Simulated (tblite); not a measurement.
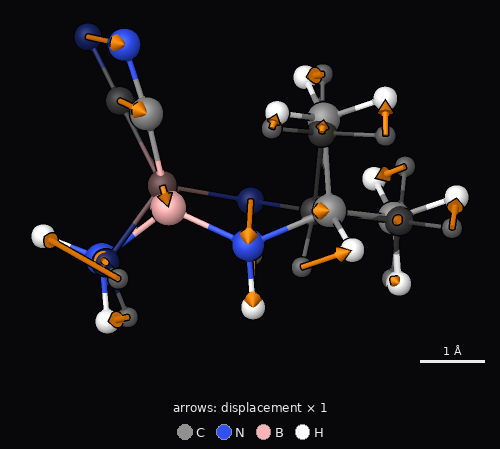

This is a relaxation of C4H10BN3. The starting structure is drawn faded, the final one solid; orange arrows show the displacements, at their true length. The two geometries are superimposed by the best rigid fit.

A ball-and-stick model, seen at a tilt.

Level of theory: GFN2-xTB geometry optimisation, gas phase in tblite. 

**Atoms of which element are displaced furthest, and by how much?**

Hydrogen: up to 2.38 Å, against 1.26 Å for nitrogen.

**Describe the change and its energy.**

The atom that moves furthest after the best rigid fit is an H atom (2.38 Å). By element the largest moves are H 2.38 Å, N 1.26 Å, C 0.83 Å, B 0.37 Å. Near-neighbour distances that change, for instance: B–N 1.537 → 1.408 Å, B–N 1.524 → 1.401 Å, H–N 1.063 → 1.004 Å, C–H 1.124 → 1.088 Å. Among the angles between lasting bonds that change: C–N–B 112.3° → 133.7°, B–N–H 106.6° → 123.0°, B–N–H 110.3° → 123.7°. Over 96 geometry steps the energy falls by 2.207 eV. Cost: 1 s on 1 thread of Arm Neoverse N1, with other jobs on the host.
